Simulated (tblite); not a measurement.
# Geometry relaxation of C₆H₆F₂

C₆H₆F₂, computed with GFN2-xTB geometry optimisation, gas phase (tblite 0.8.0).

It belongs to a series of runs on one base structure; here: constitutional isomer.

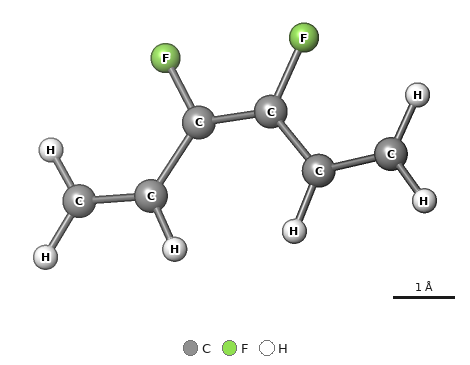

*The starting structure (ball-and-stick view, seen at a tilt).*

Bond lengths as drawn: C–C 1.33 to 1.46 Å, C–F 1.35 to 1.37 Å and C–H 1.08 to 1.09 Å.

The input
```
{"job": {"kind": "relax", "xc": "GFN2-xTB", "basis": "xTB"}, "charge": 0, "multiplicity": 1}
C     -2.894000     0.113600     0.095800
C     -1.602700    -0.158000    -0.034000
C     -0.538500     0.784600     0.279500
F     -0.965100     2.015600     0.688800
C      0.778000     0.594700     0.191700
F      1.570600     1.640300     0.518900
C      1.468700    -0.602700    -0.240200
C      2.808700    -0.703500    -0.294000
H     -3.649900    -0.632400    -0.139200
H     -3.257200     1.087400     0.437100
H     -1.319300    -1.155300    -0.366900
H      0.871500    -1.473500    -0.515300
H      3.449500     0.120300    -0.021600
H      3.279000    -1.631700    -0.622700
```

The first line tells a small driver script what to run in tblite; the rest is the geometry in Å.

Machine: 1 CPU thread, shared host.

Launch command:
```bash
OMP_NUM_THREADS=1 python <driver script> task.json out
```

Log
```
step      E/eV     max force
  0    -687.95595    1.370
  1    -687.98275    0.754
  2    -687.99693    0.257
  3    -688.00194    0.175
  4    -688.00488    0.166
  5    -688.00676    0.111
  6    -688.00781    0.092
  7    -688.00855    0.059
  8    -688.00902    0.061
  9    -688.00931    0.060
 10    -688.00956    0.058
 11    -688.00984    0.066
 12    -688.01008    0.036
 13    -688.01021    0.029
 14    -688.01030    0.029
 15    -688.01039    0.029
 16    -688.01047    0.023
 17    -688.01051    0.013
 18    -688.01052    0.011
 19    -688.01053    0.011
 20    -688.01053    0.006
```

Trajectory as extended XYZ (Å, eV, eV/Å), 16 of the 21 frames kept, from step=0 to step=20
```
14
Properties=species:S:1:pos:R:3:forces:R:3 step=0 energy=-687.95595
C    -2.8940    0.1136    0.0958   -0.6840   0.3470   0.1180
C    -1.6027   -0.1580   -0.0340    0.3980  -0.1980   0.0750
C    -0.5385    0.7846    0.2795   -1.3580   0.1810  -0.0310
F    -0.9651    2.0156    0.6888    0.0590  -0.4260  -0.1040
C     0.7780    0.5947    0.1917    0.9050  -0.3060  -0.2130
F     1.5706    1.6403    0.5189    0.1180  -0.0910   0.0010
C     1.4687   -0.6027   -0.2402    0.6300  -0.3270   0.0010
C     2.8087   -0.7035   -0.2940   -0.5490  -0.2420  -0.0930
H    -3.6499   -0.6324   -0.1392    0.2540   0.3030   0.0830
H    -3.2572    1.0874    0.4371    0.2070  -0.4680  -0.1690
H    -1.3193   -1.1553   -0.3669    0.1820   0.3650   0.0800
H     0.8715   -1.4735   -0.5153    0.0350   0.4660   0.1220
H     3.4495    0.1203   -0.0216   -0.0310  -0.0940  -0.0400
H     3.2790   -1.6317   -0.6227   -0.1650   0.4900   0.1700
14
Properties=species:S:1:pos:R:3:forces:R:3 step=1 energy=-687.98275
C    -2.9038    0.1186    0.0975    0.4190  -0.1460  -0.0710
C    -1.5970   -0.1609   -0.0329   -0.6860   0.1200   0.1700
C    -0.5579    0.7872    0.2790    0.6890  -0.2470  -0.1810
F    -0.9643    2.0096    0.6873   -0.0990  -0.1080  -0.0050
C     0.7909    0.5903    0.1887   -0.7160  -0.0790  -0.0850
F     1.5723    1.6390    0.5189    0.1430  -0.0530   0.0060
C     1.4777   -0.6073   -0.2402   -0.2980  -0.0790   0.0690
C     2.8008   -0.7070   -0.2953    0.4890  -0.0140  -0.0230
H    -3.6463   -0.6281   -0.1380    0.0400   0.1390   0.0340
H    -3.2542    1.0808    0.4347    0.0380  -0.0570  -0.0260
H    -1.3167   -1.1501   -0.3658    0.2250   0.1610   0.0220
H     0.8720   -1.4668   -0.5135   -0.0310   0.3130   0.0790
H     3.4491    0.1189   -0.0221   -0.1460  -0.2080  -0.0780
H     3.2767   -1.6247   -0.6203   -0.0670   0.2590   0.0900
14
Properties=species:S:1:pos:R:3:forces:R:3 step=3 energy=-688.00194
C    -2.9014    0.1176    0.0968   -0.0160   0.0180   0.0100
C    -1.6059   -0.1602   -0.0286    0.0790  -0.0160   0.0450
C    -0.5516    0.7819    0.2741   -0.1500  -0.0310  -0.0490
F    -0.9665    2.0037    0.6864   -0.0320  -0.1250  -0.0250
C     0.7819    0.5869    0.1851    0.1590  -0.0270  -0.0500
F     1.5754    1.6348    0.5184   -0.0160  -0.1620  -0.0390
C     1.4779   -0.6088   -0.2376   -0.0690   0.0520   0.0570
C     2.8043   -0.7065   -0.2955   -0.0110   0.0280   0.0120
H    -3.6444   -0.6229   -0.1367   -0.0580   0.0190  -0.0010
H    -3.2521    1.0774    0.4332    0.0100   0.0340   0.0050
H    -1.3094   -1.1431   -0.3646    0.1510   0.0870   0.0130
H     0.8696   -1.4576   -0.5113   -0.1040   0.0930   0.0190
H     3.4458    0.1139   -0.0242    0.0140   0.0130  -0.0060
H     3.2756   -1.6176   -0.6178    0.0450   0.0180   0.0070
14
Properties=species:S:1:pos:R:3:forces:R:3 step=4 energy=-688.00488
C    -2.9012    0.1177    0.0968   -0.0750   0.0300   0.0230
C    -1.6072   -0.1603   -0.0261    0.1590  -0.0480  -0.0080
C    -0.5525    0.7793    0.2713   -0.0790   0.0120  -0.0050
F    -0.9681    1.9990    0.6856   -0.0290  -0.0580  -0.0110
C     0.7821    0.5850    0.1828    0.0710   0.0150  -0.0100
F     1.5762    1.6298    0.5174   -0.0020  -0.0890  -0.0230
C     1.4770   -0.6081   -0.2354    0.0620   0.0080   0.0070
C     2.8049   -0.7057   -0.2953   -0.1600   0.0010   0.0120
H    -3.6448   -0.6206   -0.1363   -0.0810  -0.0170  -0.0090
H    -3.2511    1.0768    0.4328    0.0000   0.0680   0.0170
H    -1.3035   -1.1386   -0.3638    0.1220   0.0110  -0.0020
H     0.8665   -1.4523   -0.5101   -0.1180   0.0140   0.0010
H     3.4449    0.1122   -0.0250    0.0680   0.0970   0.0220
H     3.2762   -1.6147   -0.6168    0.0630  -0.0450  -0.0130
14
Properties=species:S:1:pos:R:3:forces:R:3 step=5 energy=-688.00676
C    -2.9016    0.1180    0.0970   -0.0100   0.0030   0.0150
C    -1.6063   -0.1611   -0.0245    0.0570  -0.0320  -0.0290
C    -0.5528    0.7775    0.2692   -0.0560   0.0410   0.0260
F    -0.9697    1.9950    0.6849   -0.0290   0.0020   0.0020
C     0.7817    0.5841    0.1811    0.0530   0.0090   0.0070
F     1.5769    1.6252    0.5163    0.0220  -0.0070  -0.0030
C     1.4772   -0.6078   -0.2339   -0.0420  -0.0320  -0.0280
C     2.8030   -0.7052   -0.2950   -0.0040  -0.0040   0.0100
H    -3.6466   -0.6193   -0.1361   -0.0680  -0.0150  -0.0060
H    -3.2505    1.0777    0.4329    0.0050   0.0630   0.0150
H    -1.2974   -1.1356   -0.3634    0.0970  -0.0520  -0.0160
H     0.8624   -1.4484   -0.5092   -0.0970  -0.0150  -0.0030
H     3.4454    0.1128   -0.0253    0.0350   0.0740   0.0160
H     3.2777   -1.6134   -0.6163    0.0390  -0.0340  -0.0060
14
Properties=species:S:1:pos:R:3:forces:R:3 step=7 energy=-688.00855
C    -2.9016    0.1178    0.0978    0.0160  -0.0220  -0.0010
C    -1.6048   -0.1631   -0.0245   -0.0350  -0.0150  -0.0300
C    -0.5539    0.7774    0.2686    0.0330   0.0090   0.0220
F    -0.9729    1.9924    0.6847   -0.0270   0.0500   0.0150
C     0.7822    0.5837    0.1801   -0.0370   0.0040   0.0150
F     1.5791    1.6215    0.5155    0.0340   0.0420   0.0100
C     1.4755   -0.6091   -0.2341   -0.0170  -0.0300  -0.0350
C     2.8022   -0.7048   -0.2942    0.0400  -0.0090   0.0010
H    -3.6509   -0.6182   -0.1360   -0.0040   0.0330   0.0130
H    -3.2493    1.0809    0.4334    0.0390  -0.0190  -0.0100
H    -1.2873   -1.1356   -0.3638    0.0350  -0.0370  -0.0060
H     0.8539   -1.4460   -0.5087   -0.0390  -0.0190  -0.0030
H     3.4466    0.1160   -0.0250   -0.0430  -0.0050  -0.0060
H     3.2805   -1.6133   -0.6159    0.0030   0.0180   0.0150
14
Properties=species:S:1:pos:R:3:forces:R:3 step=8 energy=-688.00902
C    -2.9015    0.1174    0.0981    0.0410  -0.0260  -0.0100
C    -1.6045   -0.1643   -0.0254   -0.0330   0.0020  -0.0160
C    -0.5541    0.7778    0.2691    0.0200   0.0010   0.0140
F    -0.9745    1.9929    0.6850   -0.0150   0.0290   0.0100
C     0.7820    0.5837    0.1802   -0.0190   0.0050   0.0110
F     1.5805    1.6213    0.5155    0.0150   0.0220   0.0040
C     1.4748   -0.6102   -0.2351   -0.0010  -0.0030  -0.0180
C     2.8024   -0.7049   -0.2939   -0.0030  -0.0080  -0.0030
H    -3.6526   -0.6172   -0.1357    0.0040   0.0330   0.0140
H    -3.2480    1.0816    0.4334    0.0460  -0.0350  -0.0130
H    -1.2832   -1.1366   -0.3641    0.0070  -0.0120   0.0010
H     0.8501   -1.4459   -0.5086   -0.0070  -0.0090  -0.0010
H     3.4461    0.1171   -0.0249   -0.0570  -0.0210  -0.0090
H     3.2817   -1.6131   -0.6155    0.0020   0.0210   0.0160
14
Properties=species:S:1:pos:R:3:forces:R:3 step=9 energy=-688.00931
C    -2.9008    0.1167    0.0981    0.0060  -0.0130  -0.0100
C    -1.6046   -0.1650   -0.0263    0.0320  -0.0040  -0.0090
C    -0.5542    0.7781    0.2697    0.0120  -0.0010   0.0060
F    -0.9757    1.9936    0.6853   -0.0050   0.0050   0.0040
C     0.7820    0.5838    0.1804   -0.0110   0.0080   0.0070
F     1.5816    1.6215    0.5155   -0.0010   0.0020  -0.0010
C     1.4745   -0.6109   -0.2360   -0.0250   0.0130  -0.0030
C     2.8022   -0.7052   -0.2938   -0.0130  -0.0080  -0.0070
H    -3.6535   -0.6160   -0.1352    0.0060   0.0250   0.0120
H    -3.2463    1.0814    0.4332    0.0470  -0.0360  -0.0120
H    -1.2807   -1.1375   -0.3643   -0.0110   0.0110   0.0070
H     0.8477   -1.4461   -0.5086    0.0150   0.0030   0.0010
H     3.4449    0.1176   -0.0250   -0.0550  -0.0190  -0.0080
H     3.2824   -1.6127   -0.6150    0.0030   0.0140   0.0130
14
Properties=species:S:1:pos:R:3:forces:R:3 step=11 energy=-688.00984
C    -2.8986    0.1148    0.0974    0.0010   0.0040  -0.0090
C    -1.6030   -0.1661   -0.0281    0.0650  -0.0020   0.0130
C    -0.5540    0.7790    0.2711   -0.0150   0.0070  -0.0070
F    -0.9780    1.9948    0.6860    0.0090  -0.0310  -0.0040
C     0.7816    0.5846    0.1813    0.0180   0.0100  -0.0050
F     1.5832    1.6219    0.5155   -0.0170  -0.0200  -0.0040
C     1.4725   -0.6113   -0.2377   -0.0270   0.0200   0.0190
C     2.8002   -0.7061   -0.2940   -0.0470  -0.0020  -0.0080
H    -3.6551   -0.6131   -0.1340   -0.0020  -0.0150  -0.0030
H    -3.2408    1.0795    0.4322    0.0300   0.0070   0.0030
H    -1.2770   -1.1385   -0.3643   -0.0130   0.0130   0.0020
H     0.8446   -1.4462   -0.5086    0.0200   0.0080  -0.0020
H     3.4397    0.1177   -0.0255   -0.0220   0.0130   0.0040
H     3.2839   -1.6115   -0.6135    0.0000  -0.0120   0.0010
14
Properties=species:S:1:pos:R:3:forces:R:3 step=12 energy=-688.01008
C    -2.8970    0.1137    0.0968    0.0070   0.0090  -0.0060
C    -1.6012   -0.1666   -0.0286    0.0320  -0.0040   0.0170
C    -0.5539    0.7795    0.2715   -0.0150   0.0060  -0.0120
F    -0.9789    1.9947    0.6863    0.0090  -0.0260  -0.0010
C     0.7815    0.5852    0.1816    0.0180   0.0070  -0.0100
F     1.5836    1.6217    0.5154   -0.0110  -0.0110   0.0000
C     1.4708   -0.6110   -0.2380   -0.0130   0.0060   0.0180
C     2.7983   -0.7066   -0.2943   -0.0340   0.0040  -0.0050
H    -3.6558   -0.6118   -0.1333    0.0060  -0.0260  -0.0080
H    -3.2371    1.0785    0.4317    0.0190   0.0260   0.0090
H    -1.2756   -1.1387   -0.3642   -0.0030  -0.0010  -0.0040
H     0.8436   -1.4460   -0.5087    0.0060   0.0010  -0.0040
H     3.4363    0.1178   -0.0257   -0.0090   0.0230   0.0080
H     3.2846   -1.6110   -0.6126   -0.0110  -0.0150  -0.0020
14
Properties=species:S:1:pos:R:3:forces:R:3 step=13 energy=-688.01021
C    -2.8958    0.1133    0.0963   -0.0030   0.0110  -0.0010
C    -1.5999   -0.1669   -0.0286    0.0070  -0.0100   0.0120
C    -0.5539    0.7798    0.2715   -0.0010   0.0000  -0.0120
F    -0.9793    1.9943    0.6865    0.0040  -0.0100   0.0030
C     0.7815    0.5857    0.1815    0.0030   0.0030  -0.0090
F     1.5838    1.6214    0.5154   -0.0010   0.0020   0.0030
C     1.4696   -0.6107   -0.2379   -0.0070  -0.0070   0.0110
C     2.7968   -0.7068   -0.2946   -0.0050   0.0060  -0.0020
H    -3.6561   -0.6116   -0.1331    0.0180  -0.0210  -0.0080
H    -3.2347    1.0784    0.4316    0.0140   0.0240   0.0080
H    -1.2747   -1.1388   -0.3642    0.0040  -0.0080  -0.0060
H     0.8431   -1.4458   -0.5088   -0.0050  -0.0030  -0.0050
H     3.4342    0.1182   -0.0257   -0.0070   0.0200   0.0060
H     3.2847   -1.6109   -0.6121   -0.0220  -0.0080   0.0000
14
Properties=species:S:1:pos:R:3:forces:R:3 step=15 energy=-688.01039
C    -2.8945    0.1133    0.0957    0.0020   0.0040   0.0050
C    -1.5983   -0.1679   -0.0279   -0.0260  -0.0070  -0.0040
C    -0.5537    0.7800    0.2708    0.0110  -0.0090  -0.0030
F    -0.9797    1.9933    0.6870   -0.0040   0.0100   0.0060
C     0.7816    0.5864    0.1810   -0.0120  -0.0040  -0.0020
F     1.5839    1.6213    0.5155    0.0070   0.0110   0.0030
C     1.4679   -0.6109   -0.2372    0.0060  -0.0120  -0.0060
C     2.7949   -0.7066   -0.2950    0.0200   0.0060   0.0050
H    -3.6550   -0.6122   -0.1333    0.0290   0.0010  -0.0020
H    -3.2309    1.0796    0.4319    0.0080   0.0040  -0.0010
H    -1.2734   -1.1394   -0.3647    0.0050  -0.0100  -0.0030
H     0.8421   -1.4459   -0.5091   -0.0130  -0.0050  -0.0010
H     3.4310    0.1198   -0.0255   -0.0080   0.0040  -0.0010
H     3.2834   -1.6111   -0.6115   -0.0250   0.0060   0.0030
14
Properties=species:S:1:pos:R:3:forces:R:3 step=16 energy=-688.01047
C    -2.8939    0.1135    0.0956    0.0050   0.0000   0.0070
C    -1.5979   -0.1686   -0.0277   -0.0190   0.0000  -0.0100
C    -0.5537    0.7800    0.2705    0.0090  -0.0090   0.0040
F    -0.9799    1.9930    0.6874   -0.0040   0.0080   0.0040
C     0.7816    0.5866    0.1806   -0.0100  -0.0050   0.0020
F     1.5841    1.6214    0.5156    0.0030   0.0050  -0.0010
C     1.4673   -0.6112   -0.2370    0.0060  -0.0050  -0.0110
C     2.7943   -0.7063   -0.2950    0.0150   0.0040   0.0080
H    -3.6538   -0.6127   -0.1334    0.0220   0.0070   0.0010
H    -3.2288    1.0803    0.4320    0.0020  -0.0050  -0.0050
H    -1.2727   -1.1400   -0.3649    0.0010  -0.0050   0.0010
H     0.8413   -1.4461   -0.5094   -0.0100  -0.0020   0.0020
H     3.4294    0.1208   -0.0253   -0.0040  -0.0010  -0.0030
H     3.2822   -1.6112   -0.6111   -0.0170   0.0070   0.0030
14
Properties=species:S:1:pos:R:3:forces:R:3 step=17 energy=-688.01051
C    -2.8935    0.1136    0.0956    0.0060  -0.0010   0.0060
C    -1.5979   -0.1690   -0.0277   -0.0030   0.0030  -0.0100
C    -0.5536    0.7799    0.2704    0.0030  -0.0050   0.0060
F    -0.9800    1.9929    0.6876   -0.0030   0.0010   0.0010
C     0.7815    0.5867    0.1805   -0.0040  -0.0050   0.0030
F     1.5842    1.6216    0.5157   -0.0010  -0.0010  -0.0030
C     1.4671   -0.6114   -0.2371    0.0020   0.0020  -0.0100
C     2.7941   -0.7061   -0.2949    0.0040   0.0020   0.0070
H    -3.6528   -0.6128   -0.1335    0.0120   0.0060   0.0010
H    -3.2278    1.0807    0.4320   -0.0010  -0.0050  -0.0040
H    -1.2724   -1.1404   -0.3651   -0.0020  -0.0010   0.0020
H     0.8408   -1.4462   -0.5095   -0.0050   0.0020   0.0030
H     3.4285    0.1213   -0.0252    0.0010  -0.0010  -0.0020
H     3.2812   -1.6112   -0.6109   -0.0080   0.0030   0.0010
14
Properties=species:S:1:pos:R:3:forces:R:3 step=19 energy=-688.01053
C    -2.8931    0.1137    0.0960    0.0030   0.0000   0.0020
C    -1.5978   -0.1690   -0.0282    0.0100   0.0020  -0.0030
C    -0.5535    0.7797    0.2706   -0.0020   0.0010   0.0030
F    -0.9802    1.9929    0.6877    0.0000  -0.0050   0.0000
C     0.7814    0.5865    0.1805    0.0030   0.0000   0.0010
F     1.5841    1.6216    0.5155   -0.0020  -0.0040  -0.0030
C     1.4670   -0.6114   -0.2375   -0.0030   0.0040  -0.0020
C     2.7941   -0.7059   -0.2945   -0.0060   0.0000   0.0020
H    -3.6518   -0.6127   -0.1336    0.0000  -0.0010  -0.0010
H    -3.2274    1.0807    0.4318   -0.0030   0.0000  -0.0010
H    -1.2724   -1.1406   -0.3650   -0.0020   0.0010   0.0010
H     0.8403   -1.4462   -0.5094    0.0000   0.0030   0.0020
H     3.4282    0.1216   -0.0253    0.0040   0.0010   0.0000
H     3.2804   -1.6111   -0.6108    0.0000  -0.0020   0.0000
14
Properties=species:S:1:pos:R:3:forces:R:3 step=20 energy=-688.01053
C    -2.8929    0.1137    0.0961    0.0010   0.0000  -0.0010
C    -1.5976   -0.1689   -0.0284    0.0060   0.0000   0.0010
C    -0.5535    0.7796    0.2708   -0.0010   0.0020   0.0010
F    -0.9802    1.9928    0.6877    0.0000  -0.0030   0.0010
C     0.7814    0.5864    0.1806    0.0020   0.0010   0.0000
F     1.5841    1.6215    0.5154    0.0000  -0.0020  -0.0020
C     1.4669   -0.6113   -0.2377   -0.0020   0.0020   0.0010
C     2.7940   -0.7059   -0.2944   -0.0040   0.0000   0.0000
H    -3.6516   -0.6127   -0.1336   -0.0010  -0.0020  -0.0010
H    -3.2274    1.0806    0.4317   -0.0020   0.0010   0.0000
H    -1.2724   -1.1407   -0.3650   -0.0010   0.0000   0.0000
H     0.8402   -1.4461   -0.5093    0.0000   0.0020   0.0010
H     3.4283    0.1217   -0.0253    0.0030   0.0000   0.0000
H     3.2802   -1.6111   -0.6108    0.0000  -0.0020   0.0000
```

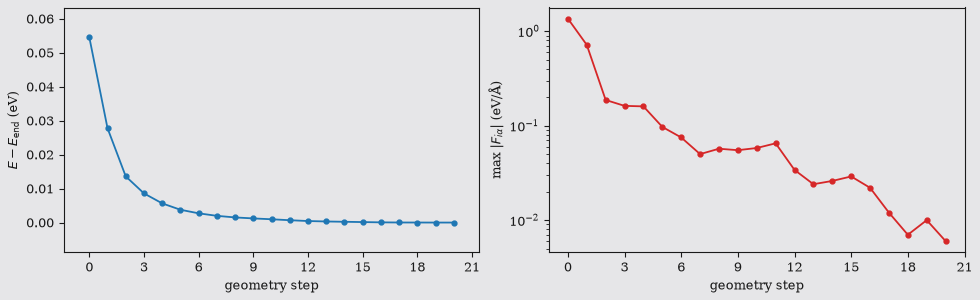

*Progress of the relaxation, step by step (steps are counted from 0).*

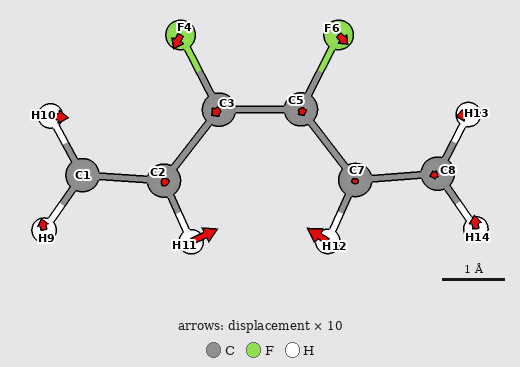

*The starting structure with the displacements as red arrows, magnified 10 times (ball-and-stick view, seen on its broad side). The two geometries are laid on each other by the best rigid fit.*

Over 20 geometry steps the energy falls by 0.055 eV. Largest force component: 1.4 eV/Å at the start, 0.006 eV/Å at the end. The largest move after the best rigid fit is that of H11, 0.049 Å. Largest moves by element: H 0.049 Å, F 0.027 Å, C 0.018 Å. Among the contacts that change: C3–C5 1.333 → 1.352 Å, C1–H10 1.094 → 1.077 Å, C2–C3 1.456 → 1.442 Å, C3–F4 1.366 → 1.352 Å. Among the angles that change: C8–C7–H12 118.4° → 120.9°, C5–C7–H12 118.3° → 116.1°. (Atoms are counted from 1 in the order of the input.)

Summary

- outcome: converged
- total energy: −688.0105 eV
- peak memory: 0.18 GiB

The GFN2-xTB geometry optimisation behind this (14 atoms in its input) took 0.17 s on one thread of Arm Neoverse N1. The machine was shared with other jobs.
